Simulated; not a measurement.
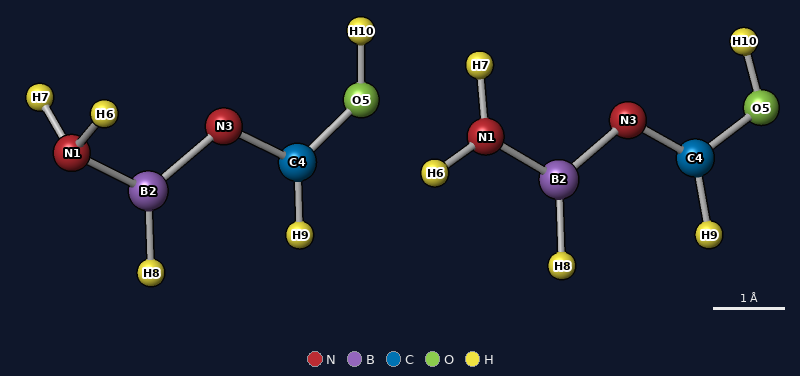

Two geometries of CH5BN2O (coarse preliminary run), drawn at one scale. One is the start of a relaxation, the other its converged end. A ball-and-stick model, seen at a tilt.

All numbers below come from RKS PBE-D4/def2-SVP. Set-up: force threshold 0.03 eV/Å; at most 200 steps.

> Which geometry has the lower energy?

The right one is the relaxed one. The start comes from a force field. After 14 accepted moves (15 points after the start) the energy has fallen by 51.4 kcal/mol. The largest force component goes from 8.5 to 0.006 eV/Å. The line search rejected the trial step at point 3 of the run, counted from 0. The atom that moves furthest after the best rigid fit is H6 (1.37 Å). By element the largest moves are H 1.37 Å, N 0.32 Å, B 0.22 Å, O 0.16 Å, C 0.08 Å. Some distances before and after: N3–C4 1.402 → 1.276 Å, N1–H6 1.095 → 1.018 Å, N1–B2 1.474 → 1.404 Å, C4–H9 1.047 → 1.115 Å. Bond angles that change, for instance: C4–O5–H10 123.3° → 104.7°, B2–N1–H6 107.6° → 123.6°, B2–N1–H7 106.4° → 121.7°. The run took 30 s on 2 threads of Arm Neoverse V1, with other jobs on the host.
